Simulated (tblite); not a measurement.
# Run report: C2H10FN2Si2, geometry relaxation (part 1 of 4)

- system: C2H10FN2Si2, multiplicity 2
- method: GFN2-xTB geometry optimisation, gas phase (tblite 0.8.0)

It belongs to a series of runs on one base structure; here: H removed from sp3 C.

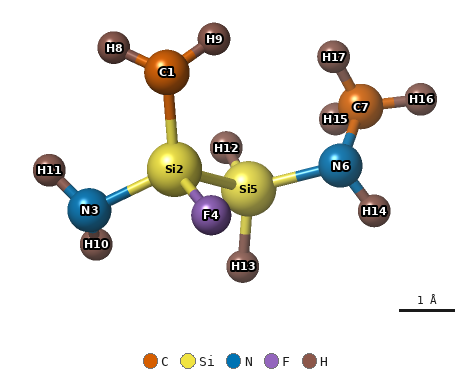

Fig. 1: The structure as given in the input (ball-and-stick view, seen at a tilt; atoms are numbered from 1 in the order of the input).

### The input
```
{"job": {"kind": "relax", "xc": "GFN2-xTB", "basis": "xTB"}, "charge": 0, "multiplicity": 2}
C     -1.463600     1.940000     0.410100
Si    -1.522200     0.107600     0.592200
N     -2.914400    -0.641200    -0.229800
F     -1.611400    -0.269800     2.244200
Si     0.306000    -0.909500    -0.169900
N      1.747500    -0.476400     0.785600
C      2.661400     0.202900    -0.125600
H     -2.150600     2.343500    -0.351900
H     -0.456900     2.367600     0.386400
H     -2.606500    -1.518500    -0.691700
H     -3.354500     0.030500    -0.912400
H      0.570600    -0.592100    -1.590000
H      0.065400    -2.367300    -0.127900
H      2.192000    -1.346200     1.169400
H      2.586600    -0.323100    -1.099500
H      3.697100     0.238800     0.273500
H      2.246300     1.225300    -0.273600
```

The first line tells a small driver script what to run in tblite; the rest is the geometry in Å.

Run on 1 CPU thread, shared host.

Command:
```bash
OMP_NUM_THREADS=1 python <driver script> task.json out
```

### Output
```
step      E/eV     max force
  0    -636.06660    2.288
  1    -636.32476    1.008
  2    -636.45081    0.793
  3    -636.49340    0.702
  4    -636.56532    0.538
  5    -636.60877    0.583
  6    -636.66189    0.751
  7    -636.70332    0.627
  8    -636.74207    0.489
  9    -636.76728    0.354
 10    -636.78557    0.267
 11    -636.80008    0.308
 12    -636.81481    0.378
 13    -636.82992    0.353
 14    -636.84370    0.281
 15    -636.85502    0.240
 16    -636.86507    0.296
 17    -636.87539    0.379
 18    -636.88545    0.320
 19    -636.89713    0.304
 20    -636.91044    0.262
 21    -636.92198    0.343
 22    -636.93666    0.394
 23    -636.95080    0.334
 24    -636.95485    0.382
 25    -636.96452    0.194
 26    -636.96811    0.149
 27    -636.97647    0.235
 28    -636.98206    0.325
 29    -636.99055    0.330
 30    -636.99599    0.197
 31    -636.99994    0.157
 32    -637.00305    0.201
 33    -637.00724    0.199
 34    -637.01131    0.202
 35    -637.01439    0.120
 36    -637.01683    0.144
 37    -637.01896    0.187
 38    -637.02228    0.190
 39    -637.02533    0.168
 40    -637.02824    0.144
 41    -637.03108    0.127
 42    -637.03379    0.132
 43    -637.03611    0.116
 44    -637.03845    0.129
 45    -637.04099    0.128
 46    -637.04351    0.140
 47    -637.04572    0.127
 48    -637.04809    0.129
 49    -637.05113    0.174
 50    -637.05358    0.146
 51    -637.05556    0.098
 52    -637.05705    0.080
 53    -637.05853    0.123
 54    -637.06021    0.154
 55    -637.06180    0.123
 56    -637.06313    0.093
 57    -637.06440    0.112
 58    -637.06569    0.114
 59    -637.06685    0.076
 60    -637.06770    0.072
 61    -637.06840    0.071
 62    -637.06928    0.094
 63    -637.07070    0.113
 64    -637.07270    0.111
 65    -637.07441    0.080
 66    -637.07539    0.066
 67    -637.07610    0.075
 68    -637.07686    0.069
 69    -637.07787    0.080
 70    -637.07883    0.061
 71    -637.07964    0.072
 72    -637.08041    0.077
 73    -637.08147    0.081
 74    -637.08269    0.078
 75    -637.08372    0.058
 76    -637.08429    0.062
 77    -637.08470    0.046
 78    -637.08513    0.059
 79    -637.08572    0.061
 80    -637.08621    0.050
 81    -637.08659    0.048
 82    -637.08694    0.052
 83    -637.08747    0.070
 84    -637.08819    0.082
 85    -637.08888    0.079
 86    -637.08957    0.058
 87    -637.09007    0.074
 88    -637.09082    0.087
 89    -637.09182    0.096
 90    -637.09299    0.086
 91    -637.09380    0.074
 92    -637.09430    0.047
 93    -637.09471    0.055
 94    -637.09527    0.063
 95    -637.09602    0.088
 96    -637.09662    0.086
 97    -637.09712    0.088
 98    -637.09760    0.044
 99    -637.09813    0.069
100    -637.09854    0.069
101    -637.09921    0.079
102    -637.09991    0.051
103    -637.10037    0.040
104    -637.10076    0.039
105    -637.10105    0.047
106    -637.10130    0.041
107    -637.10167    0.063
108    -637.10221    0.068
109    -637.10315    0.093
110    -637.10412    0.081
111    -637.10484    0.071
112    -637.10524    0.045
113    -637.10553    0.064
114    -637.10587    0.046
115    -637.10645    0.065
116    -637.10704    0.088
117    -637.10765    0.072
118    -637.10814    0.080
119    -637.10841    0.033
120    -637.10857    0.032
121    -637.10871    0.027
122    -637.10886    0.055
123    -637.10911    0.038
124    -637.10955    0.059
125    -637.11004    0.070
126    -637.11040    0.048
127    -637.11071    0.038
128    -637.11096    0.035
129    -637.11121    0.038
130    -637.11156    0.065
131    -637.11209    0.079
132    -637.11273    0.111
133    -637.11326    0.094
134    -637.11382    0.041
135    -637.11412    0.036
136    -637.11446    0.063
137    -637.11478    0.063
138    -637.11517    0.065
139    -637.11557    0.051
140    -637.11617    0.050
141    -637.11672    0.083
142    -637.11723    0.158
143    -637.11775    0.042
144    -637.11815    0.034
145    -637.11843    0.035
146    -637.11882    0.043
147    -637.11932    0.109
148    -637.11996    0.084
149    -637.12088    0.066
150    -637.12152    0.080
151    -637.12189    0.044
152    -637.12214    0.049
153    -637.12230    0.034
154    -637.12244    0.030
155    -637.12258    0.026
156    -637.12268    0.030
157    -637.12276    0.033
158    -637.12282    0.025
159    -637.12287    0.022
160    -637.12292    0.020
161    -637.12297    0.016
162    -637.12302    0.016
163    -637.12307    0.018
164    -637.12311    0.016
165    -637.12317    0.021
166    -637.12324    0.022
167    -637.12331    0.018
168    -637.12337    0.016
169    -637.12342    0.018
170    -637.12347    0.018
171    -637.12353    0.016
172    -637.12358    0.015
173    -637.12363    0.018
174    -637.12367    0.020
175    -637.12372    0.021
176    -637.12377    0.018
177    -637.12383    0.017
178    -637.12390    0.018
179    -637.12399    0.026
180    -637.12409    0.029
181    -637.12418    0.027
182    -637.12423    0.018
183    -637.12425    0.012
184    -637.12426    0.010
```

### Trajectory as extended XYZ (Å, eV, eV/Å), 48 of the 185 frames kept, from step=0 to step=184
```
17
Properties=species:S:1:pos:R:3:forces:R:3 step=0 energy=-636.06660
C    -1.4636    1.9400    0.4101    0.0500  -0.2060  -0.8230
Si   -1.5222    0.1076    0.5922   -1.6520   0.2640   1.5610
N    -2.9144   -0.6412   -0.2298    0.7970   0.7210  -0.6060
F    -1.6114   -0.2698    2.2442   -0.1030   0.1950  -1.5090
Si    0.3060   -0.9095   -0.1699    1.1850  -0.6910   0.5460
N     1.7475   -0.4764    0.7856   -0.3550  -1.4930  -0.4730
C     2.6614    0.2029   -0.1256   -0.0200   0.1880  -0.1890
H    -2.1506    2.3435   -0.3519    0.5360   0.0860   0.5250
H    -0.4569    2.3676    0.3864   -0.6150   0.1680   0.1540
H    -2.6065   -1.5185   -0.6917   -0.7690   0.9420   0.2160
H    -3.3545    0.0305   -0.9124    0.5640  -1.3580   0.9260
H     0.5706   -0.5921   -1.5900   -0.1770  -0.1080   0.0320
H     0.0654   -2.3673   -0.1279    0.1670   0.0160  -0.0910
H     2.1920   -1.3462    1.1694   -0.4500   1.1950  -0.3370
H     2.5866   -0.3231   -1.0995    1.0060   0.5840   0.2960
H     3.6971    0.2388    0.2735   -0.7350   0.0490  -0.3530
H     2.2463    1.2253   -0.2736    0.5690  -0.5510   0.1260
17
Properties=species:S:1:pos:R:3:forces:R:3 step=4 energy=-636.56532
C    -1.4559    1.9121    0.3613   -0.0200   0.5050  -0.1200
Si   -1.5612    0.1334    0.6333    0.4490  -0.2820   0.0900
N    -2.8523   -0.6063   -0.2203   -0.4160  -0.1840  -0.1900
F    -1.6435   -0.2769    2.1909   -0.2450  -0.1020   0.1610
Si    0.2967   -0.9455   -0.1437   -0.0030  -0.1300  -0.1000
N     1.7355   -0.5285    0.7170   -0.1150  -0.2350  -0.0340
C     2.6524    0.1951   -0.1274    0.2300   0.1050  -0.2500
H    -2.1254    2.3728   -0.3382   -0.1030   0.1780  -0.1720
H    -0.5000    2.3942    0.4090    0.0930   0.2310   0.2110
H    -2.6656   -1.4781   -0.6847   -0.0320  -0.2250   0.1300
H    -3.3474   -0.0335   -0.8786   -0.2180   0.1950   0.0560
H     0.5460   -0.6117   -1.5694   -0.1890  -0.1170   0.0860
H     0.0840   -2.3905   -0.1368    0.0360  -0.2750  -0.0130
H     2.1924   -1.3010    1.1789    0.0210   0.0730   0.1060
H     2.6973   -0.2727   -1.1068    0.3460   0.0750  -0.3260
H     3.6557    0.2435    0.2653    0.2220  -0.0050   0.3550
H     2.2845    1.2057   -0.2608   -0.0560   0.1920   0.0110
17
Properties=species:S:1:pos:R:3:forces:R:3 step=8 energy=-636.74207
C    -1.4492    1.9453    0.3081   -0.0040  -0.1570   0.1600
Si   -1.5312    0.1342    0.6371   -0.4160   0.1200  -0.2270
N    -2.8597   -0.6015   -0.2130   -0.0090   0.0690   0.0290
F    -1.7358   -0.3078    2.1943   -0.0280   0.1590  -0.1920
Si    0.2713   -1.0282   -0.1469    0.2390  -0.1020   0.0180
N     1.7486   -0.5901    0.6125    0.3870   0.0690  -0.2360
C     2.6932    0.1987   -0.1636    0.2050   0.0680   0.1480
H    -2.1258    2.4448   -0.3728    0.1580  -0.1500   0.0390
H    -0.5260    2.4791    0.4813   -0.1690   0.0210   0.0700
H    -2.7278   -1.5009   -0.6502    0.0180   0.0190   0.1700
H    -3.4002   -0.0345   -0.8429   -0.0680   0.1160   0.1030
H     0.4754   -0.6583   -1.5445   -0.0900  -0.0300  -0.3360
H     0.1099   -2.4828   -0.1480   -0.0310  -0.1890   0.0430
H     2.2035   -1.2544    1.2194   -0.0360   0.0740  -0.0410
H     2.8804   -0.1989   -1.1743   -0.1740   0.0680   0.2460
H     3.6561    0.2465    0.3416   -0.0120   0.0240   0.1050
H     2.3103    1.2208   -0.2493    0.0290  -0.1790  -0.1000
17
Properties=species:S:1:pos:R:3:forces:R:3 step=12 energy=-636.81481
C    -1.4521    1.9469    0.3142   -0.0560   0.1000   0.0990
Si   -1.5532    0.1435    0.6034    0.3360  -0.1710  -0.0270
N    -2.8837   -0.5904   -0.2093   -0.1230   0.0200   0.0250
F    -1.7865   -0.2899    2.1592    0.0770   0.1130  -0.0600
Si    0.2925   -1.0777   -0.1620   -0.1300   0.0900  -0.1660
N     1.7991   -0.6294    0.5288   -0.1440  -0.2360   0.0620
C     2.7473    0.2118   -0.1613   -0.0770  -0.0360   0.0160
H    -2.0976    2.4494   -0.3881    0.0190  -0.1190  -0.0950
H    -0.5682    2.5217    0.5366   -0.0230  -0.0810   0.1460
H    -2.7604   -1.5087   -0.6027   -0.1200   0.0600  -0.0140
H    -3.4455   -0.0157   -0.8095   -0.1000  -0.0500  -0.0570
H     0.4214   -0.6957   -1.5842   -0.0140  -0.1320  -0.0240
H     0.1211   -2.5536   -0.1422    0.0610   0.2180   0.0740
H     2.2087   -1.2160    1.2350    0.0310   0.0460   0.0090
H     2.9487   -0.1544   -1.1711    0.1280  -0.0520   0.0150
H     3.6727    0.2588    0.4027    0.0930   0.0960  -0.0410
H     2.3287    1.2113   -0.2606    0.0430   0.1340   0.0380
17
Properties=species:S:1:pos:R:3:forces:R:3 step=16 energy=-636.86507
C    -1.4706    1.9486    0.3438    0.0250  -0.0310  -0.0710
Si   -1.5228    0.1277    0.5568   -0.2630   0.1300   0.0420
N    -2.9173   -0.5673   -0.1936    0.0430  -0.0190  -0.0600
F    -1.8026   -0.2455    2.1155    0.2080  -0.0270   0.1440
Si    0.2921   -1.0973   -0.2067    0.1780   0.0330   0.0000
N     1.8272   -0.7016    0.4545    0.2270   0.0920   0.0200
C     2.7732    0.2147   -0.1498    0.0250   0.0270  -0.1070
H    -2.0622    2.4208   -0.4231    0.0200  -0.0120  -0.0730
H    -0.6138    2.5390    0.6238   -0.0340  -0.0430   0.1320
H    -2.8238   -1.4968   -0.5666   -0.1220  -0.0250  -0.0320
H    -3.5046   -0.0149   -0.7919    0.0040   0.0360   0.0070
H     0.3753   -0.7607   -1.6359    0.0880  -0.0680  -0.1130
H     0.1443   -2.5618   -0.1171   -0.0010   0.0530   0.0720
H     2.2145   -1.1760    1.2532   -0.2040  -0.0090  -0.0320
H     3.0367   -0.1268   -1.1540    0.0660  -0.0150  -0.0230
H     3.6911    0.2899    0.4372   -0.1780  -0.0590  -0.0150
H     2.3565    1.2201   -0.2571   -0.0790  -0.0620   0.1090
17
Properties=species:S:1:pos:R:3:forces:R:3 step=20 energy=-636.91044
C    -1.4830    1.9478    0.3471    0.0110   0.0150  -0.0610
Si   -1.5421    0.1338    0.5382    0.1170  -0.1370   0.0530
N    -2.9414   -0.5557   -0.1998   -0.0330  -0.0420  -0.0460
F    -1.7516   -0.2191    2.1181    0.1630  -0.0820  -0.0160
Si    0.3218   -1.0896   -0.2450   -0.2390   0.0360   0.0000
N     1.8741   -0.7378    0.3982   -0.1060  -0.1620   0.0450
C     2.7961    0.2212   -0.1619    0.0270  -0.0600   0.0840
H    -2.0268    2.3963   -0.4687    0.1580   0.1280  -0.0120
H    -0.6573    2.5364    0.7217   -0.1930  -0.0400  -0.0320
H    -2.9025   -1.4973   -0.5507   -0.0200  -0.0240   0.0270
H    -3.5477   -0.0038   -0.7797    0.0340   0.0730   0.0360
H     0.3709   -0.8287   -1.6989    0.1260  -0.0250   0.0700
H     0.1621   -2.5464   -0.0752    0.0010   0.0530   0.0600
H     2.1755   -1.1534    1.2683   -0.0940   0.1600  -0.1850
H     3.1145   -0.1114   -1.1544   -0.0730   0.1540  -0.0020
H     3.6770    0.3020    0.4627    0.1770  -0.0050   0.1020
H     2.3533    1.2177   -0.2310   -0.0550  -0.0420  -0.1210
17
Properties=species:S:1:pos:R:3:forces:R:3 step=23 energy=-636.95080
C    -1.4925    1.9347    0.3320   -0.1420  -0.0390   0.0160
Si   -1.5542    0.1291    0.5262    0.1480  -0.2430  -0.0880
N    -2.9586   -0.5485   -0.2100   -0.0270   0.0150   0.0580
F    -1.6702   -0.2134    2.1171    0.0640  -0.1000  -0.0540
Si    0.3100   -1.0751   -0.2786    0.1440  -0.2490   0.0200
N     1.9024   -0.7904    0.3312   -0.1450   0.0740  -0.2920
C     2.8235    0.2177   -0.1571   -0.1130   0.0200   0.0520
H    -1.9554    2.4010   -0.5132    0.0240   0.1570  -0.2020
H    -0.7439    2.5293    0.8134    0.0940   0.1320   0.1090
H    -2.9882   -1.5001   -0.5297    0.0600  -0.0360   0.0520
H    -3.5803    0.0181   -0.7571    0.0220   0.0770   0.0310
H     0.3912   -0.9003   -1.7457    0.0550   0.0430   0.1500
H     0.1785   -2.5307   -0.0228   -0.0630   0.1640   0.0120
H     2.1207   -1.1053    1.2588   -0.0200   0.0040   0.1180
H     3.1822   -0.0619   -1.1537   -0.0880   0.0400   0.1050
H     3.6854    0.3096    0.5048   -0.0720  -0.0520  -0.0540
H     2.3423    1.1985   -0.2265    0.0590  -0.0080  -0.0310
17
Properties=species:S:1:pos:R:3:forces:R:3 step=27 energy=-636.97647
C    -1.5063    1.9297    0.3269    0.0450   0.1110  -0.0120
Si   -1.5403    0.1133    0.5085    0.0760   0.0490  -0.0010
N    -2.9644   -0.5473   -0.2038   -0.0060  -0.0230   0.0430
F    -1.6319   -0.2304    2.1053    0.0570  -0.0640  -0.1420
Si    0.3185   -1.0918   -0.2892   -0.0950   0.0080   0.0070
N     1.9045   -0.7989    0.3049    0.0180  -0.0870   0.2180
C     2.8181    0.2214   -0.1542   -0.0370   0.0040  -0.0530
H    -1.9208    2.4171   -0.5416    0.0860  -0.0450   0.0060
H    -0.7733    2.5320    0.8442   -0.1130  -0.0680  -0.0090
H    -3.0034   -1.5028   -0.5164    0.0070   0.0610   0.0300
H    -3.5806    0.0344   -0.7439    0.0480  -0.0260   0.0370
H     0.4094   -0.9120   -1.7418    0.0410   0.0340  -0.0760
H     0.1698   -2.5213   -0.0018   -0.0550  -0.1250   0.0360
H     2.0931   -1.0862    1.2544   -0.0370   0.0610  -0.0750
H     3.1848   -0.0452   -1.1455   -0.0150  -0.0130  -0.0830
H     3.6743    0.3007    0.5104    0.0080  -0.0030   0.0360
H     2.3417    1.1992   -0.2274   -0.0280   0.1250   0.0380
17
Properties=species:S:1:pos:R:3:forces:R:3 step=31 energy=-636.99994
C    -1.5246    1.9299    0.3146    0.0630   0.0030  -0.0390
Si   -1.5139    0.1132    0.4664   -0.0180   0.0250   0.0060
N    -2.9719   -0.5411   -0.1772   -0.0080   0.0260   0.0280
F    -1.5400   -0.2688    2.0518    0.0300  -0.0260   0.0130
Si    0.3236   -1.1154   -0.3159   -0.0040  -0.0680  -0.0750
N     1.9110   -0.8210    0.2816   -0.1170   0.1040   0.0140
C     2.8051    0.2307   -0.1566    0.0100  -0.0370   0.0340
H    -1.8307    2.4231   -0.5926    0.0270  -0.0270  -0.0250
H    -0.8560    2.5223    0.9134    0.0050   0.0760   0.0700
H    -3.0395   -1.4944   -0.4862    0.0170  -0.0110   0.0030
H    -3.5756    0.0563   -0.7120   -0.0250  -0.0290  -0.0240
H     0.4513   -0.9353   -1.7669   -0.0060  -0.0460  -0.0520
H     0.1429   -2.5318    0.0488    0.0020   0.0130  -0.0680
H     2.0392   -1.0444    1.2542    0.0650   0.0200   0.1170
H     3.1880   -0.0196   -1.1470   -0.0700   0.0220  -0.0400
H     3.6502    0.2888    0.5255    0.0530   0.0670  -0.0230
H     2.3338    1.2194   -0.2130   -0.0230  -0.1120   0.0610
```

Cost: the GFN2-xTB geometry optimisation behind this (17 atoms in its input) took 1.2 s (wall time) on one thread of Arm Neoverse V2, with a peak memory of 0.17 GiB. The machine was shared with other jobs.
